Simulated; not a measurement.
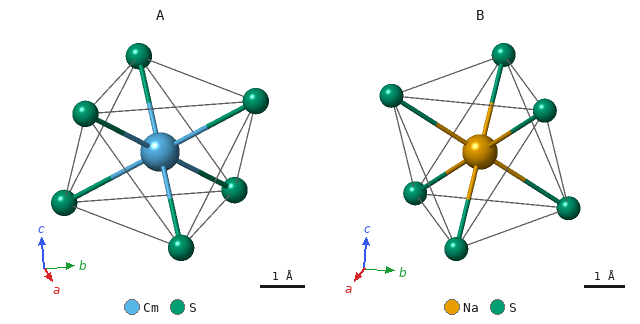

Coordination polyhedra in NaCmS₂ (C2/m). Shape measures S are computed against regular polyhedra or, for capped shapes, the nearer of the equal-edge and equal-bond forms. Origin: the end point of a relaxation at fixed volume with DFT PBE, scalar-relativistic, plane waves, PAW; the starting structure was generated, so it need not be a known form of this composition.

Q: Name each polyhedron.

A: A. CmS6: a slightly distorted octahedron (coordination number 6, S = 0.13; next best trigonal prism, S = 16.5); mean bond 2.79 Å.
B. NaS6: a slightly distorted octahedron (coordination number 6, S = 0.12; next best trigonal prism, S = 15.9); mean bond 2.94 Å.

Cost: the PBE fixed-volume relaxation behind this (8 atoms in its input) took 3.9 min on 2 threads (processor not recorded). The program was a development build.
